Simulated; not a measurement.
# Amorphous Zn₀.₃₁Cd₀.₆₉Se: distribution of bond angles

Amorphous Zn₀.₃₁Cd₀.₆₉Se at 5.50 g/cm³. The cell comes from a melt at 2500 K, run with the Stillinger–Weber potential of Zhou and co-workers (2013) and cooled to 100 K at 50 K/ps. After that the atoms were relaxed with PBE in the fixed cell. The density was set from the start.

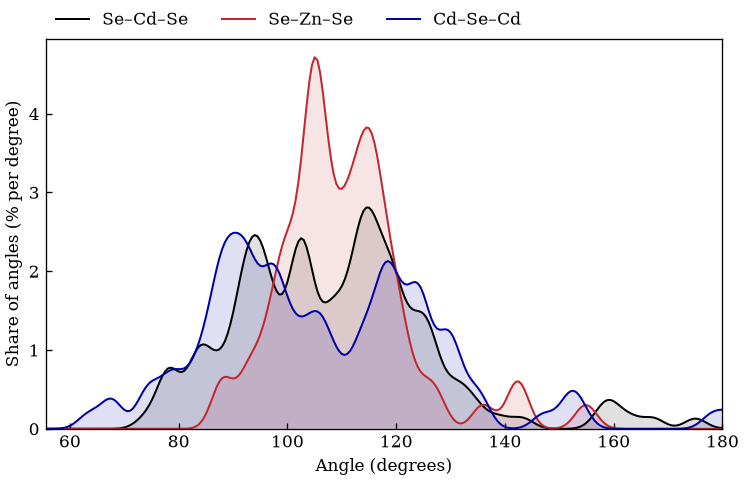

The Se–Cd–Se angles average 108.5° with a standard deviation of 18.3°; 18 of the 27 Cd atoms have four neighbours, 5 three, 3 five and 1 two, counted to 3.3 Å. The Se–Zn–Se angles average 110.5° with a standard deviation of 12.1°; 10 of the 12 Zn atoms have four neighbours and 2 three, counted to 3.0 Å. The Cd–Se–Cd angles average 106.0° with a standard deviation of 20.3°. The curves are smoothed by 2°.

Unless a measurement is named, the values are calculated.

The run (relaxation of atoms, PBE, Zn4Cd9Se13, 78 atoms, k-mesh 1×1×1, cutoff 420 eV) took 22 min on 4 threads of Arm Neoverse V1, shared host.
